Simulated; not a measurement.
## Run report: C₃H₈Ga, single-point calculation

C₃H₈Ga, multiplicity 2, computed with wB97M-V/def2-SVP, UKS.

The geometry was optimised with wB97X-V/def2-SVP.

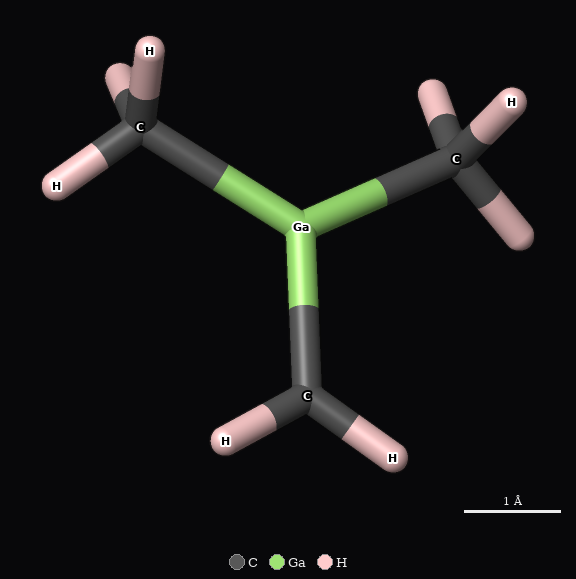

**Figure 1.** The structure as given in the input (stick view, seen at a tilt). Sticks mark near contacts. Bond lengths as drawn: C–Ga 1.95 to 1.97 Å and C–H 1.10 to 1.11 Å.

Key numbers

| quantity | value |
| --- | --- |
| outcome | converged |
| total energy | −2043.402922 hartree |
| basis functions | 114 |
| ⟨S²⟩ | 0.753 |
| SCF solution under orbital rotations | stable |
| hardware | 8 threads of AMD EPYC (Zen 5), 32 GiB of memory available, shared host |
| wall time | 1.8 s (CPU time 12 s) |
| peak memory | 0.63 GiB |

Input file
```yaml
crystal:
  periodic: [false, false, false]
  atoms:
    - symbol: C
      position_ang: [-0.317102, 1.740954, -1.063330]
    - symbol: Ga
      position_ang: [-0.032317, 0.082510, -0.035626]
    - symbol: C
      position_ang: [1.282722, -0.009855, 1.431296]
    - symbol: C
      position_ang: [-1.109589, -1.488241, -0.439843]
    - symbol: H
      position_ang: [0.639049, 2.233564, -1.309258]
    - symbol: H
      position_ang: [-0.898371, 2.460141, -0.457694]
    - symbol: H
      position_ang: [-0.874439, 1.570247, -1.998869]
    - symbol: H
      position_ang: [2.146480, 0.652783, 1.256619]
    - symbol: H
      position_ang: [1.653371, -1.035148, 1.595767]
    - symbol: H
      position_ang: [0.808866, 0.319340, 2.374374]
    - symbol: H
      position_ang: [-1.872772, -1.517775, -1.231347]
    - symbol: H
      position_ang: [-1.017957, -2.445039, 0.094382]
basis:
  gaussian:
    orbitals: def2-SVP
hamiltonian:
  xc: {name: wB97M-V}
magnetization:
  spin_polarized: true
  initial_magnetization: 1
```

Command:
```bash
dft run in.yaml --threads 8 --pin off --max-ram 17400MiB --events-out events.jsonl --progress --plain --runs-dir runs
```

Output
```
Functional definition: wB97M-V
  name "wB97M-V"
  parameter omega = 0.3/bohr
  parameter cx = 0.15
  parameter cx01 = 1.007
  parameter cx10 = 0.259
  parameter css00 = 0.443
  parameter css04 = -1.437
  parameter css10 = -4.535
  parameter css20 = -3.390
  parameter css43 = 4.278
  parameter cos00 = 1.000
  parameter cos10 = 1.358
  parameter cos20 = 2.924
  parameter cos21 = -8.812
  parameter cos60 = -1.390
  parameter cos61 = 9.142
  parameter b = 6.0
  parameter c = 0.01
  gx(w, u) = 1 - cx + cx01*u + cx10*w
  gss(w, u) = css00 + css04*u^4 + css10*w + css20*w^2 + css43*w^4*u^3
  gos(w, u) = cos00 + cos10*w + (cos20 + cos21*u)*w^2 + (cos60 + cos61*u)*w^6
  exchange = spin_sum(e_x_unif_sr(omega)*gx(b97_w, b97_u_x)) + cx*exact_x_sr(omega) + exact_x_lr(omega)
  correlation = spin_sum(e_c_pw_mod_same_spin*gss(b97_w, b97_u_same))
      + integral(e_c_pw_mod_opposite_spin*gos(b97_w_opposite, b97_u_opposite)) + vv10(b, c)
1179 factors; integrals over basis functions are off by at most 1.2e-3 eV
332 factors; integrals over basis functions are off by at most 8.5e-6 eV
mean field evaluation 1: about -55598.2050 eV, gradient 3.5e1 eV
mean field evaluation 2: about -55600.6829 eV, gradient 2.8e1 eV
mean field evaluation 4: about -55603.7399 eV, gradient 7.6e-1 eV
mean field evaluation 8: about -55603.8261 eV, gradient 7.6e-2 eV
mean field evaluation 16: about -55603.8261 eV, gradient 9.5e-5 eV
mean field -55603.82612804 eV, -2043.4029205784 hartree, gradient 3.7e-5 eV, S^2 0.752853; 0 other end points of the search recorded, 0 dependent functions left out
reference -55603.82617478 eV, -2043.4029222962 hartree; 29, 28 occupied and 85, 86 virtual orbitals, 1179 factors
Total energy: -55603.82617478 eV, -2043.4029222962 hartree
```
